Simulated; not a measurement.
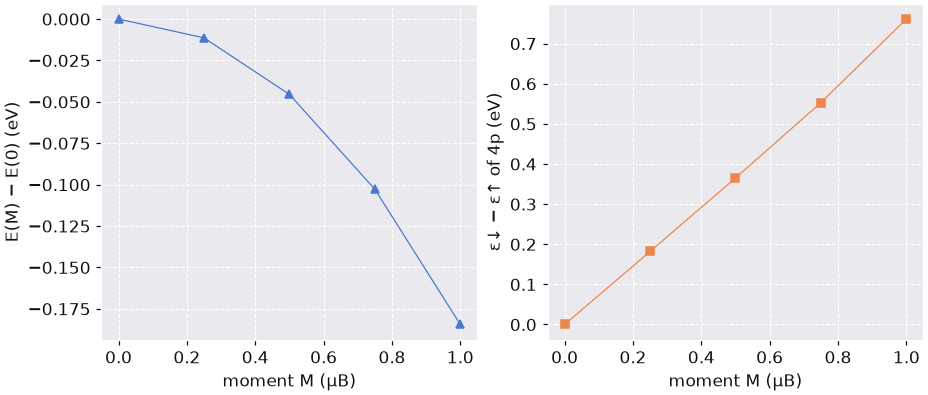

For Ga in [Ar] 3d10 4s2 4p1, the spin moment of the 4p shell is fixed at a series of values. Computed with the in-house radial solver: scalar-relativistic Kohn-Sham, PBE, spin-polarised, spherical densities, point nucleus. The plot shows the energy and the exchange splitting.

Q: Describe both curves.

A: The energy falls with the moment, to −0.184 eV at M = 1 μB, the largest moment run; with one electron or hole in the shell the exact energy would hardly depend on M, so most of the fall is the functional's fractional-spin error. A fit E = −I M²/4 gives an exchange integral I of about 0.74 eV, and the exchange splitting grows nearly in proportion to M, to 0.761 eV (0.76 eV per μB).

Timing: 5 timed runs behind this needed 0.2 to 0.21 s of wall time each (median 0.2 s), on one thread (processor not recorded).
